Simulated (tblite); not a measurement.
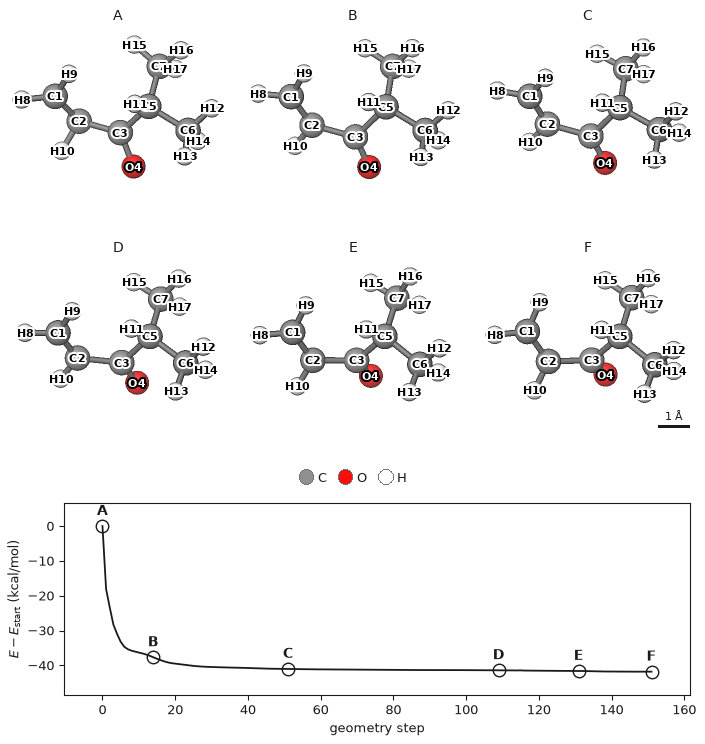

Frames of a relaxation of C6H10O (charge +1, multiplicity 2), marked on the history of the run. A ball-and-stick model, seen face on.

Method: tblite 0.8.0, GFN2-xTB geometry optimisation, gas phase. 

### Describe the path.

The largest move after the best rigid fit is that of O4, 1.23 Å. By element the largest moves are O 1.23 Å, H 0.69 Å, C 0.62 Å. Some distances before and after: C1–C2 1.472 → 1.320 Å, C3–C5 1.485 → 1.592 Å, C3–O4 1.232 → 1.177 Å, C2–H10 1.132 → 1.087 Å. Among the angles between lasting bonds that change: C1–C2–H10 106.6° → 122.2°, C2–C3–C5 125.3° → 112.0°, C3–C5–C7 116.0° → 103.5°. Among other motions, groups turn about C3–C5 by about 55°. After 151 geometry steps the energy has fallen by 41.8 kcal/mol. The run took 0.7 s on 1 thread of Arm Neoverse V2, on a shared host. From step 0 to 14: C2 moves most (0.39 Å), energy −37.7 kcal/mol. From step 14 to 51: H12 moves most (0.48 Å), energy −3.32 kcal/mol. From step 51 to 109: O4 moves most (0.49 Å), energy −0.39 kcal/mol. From step 109 to 131: H10 moves most (0.40 Å), energy −0.20 kcal/mol. From step 131 to 151: H atoms move most (0.27 Å), energy −0.21 kcal/mol.

```
step  E − E(0), kcal/mol
   0                0.00
   1              -18.13
   2              -23.33
   3              -28.29
   4              -30.94
   5              -33.21
   6              -34.66
   7              -35.38
   8              -35.78
   9              -36.07
  10              -36.33
  17              -38.86
  25              -40.15
  32              -40.55
  40              -40.76
  47              -40.97
  55              -41.09
  62              -41.17
  69              -41.23
  77              -41.29
  84              -41.33
  92              -41.36
  99              -41.37
 106              -41.39
 114              -41.46
 121              -41.56
 129              -41.59
 136              -41.72
 144              -41.81
 151              -41.81
```
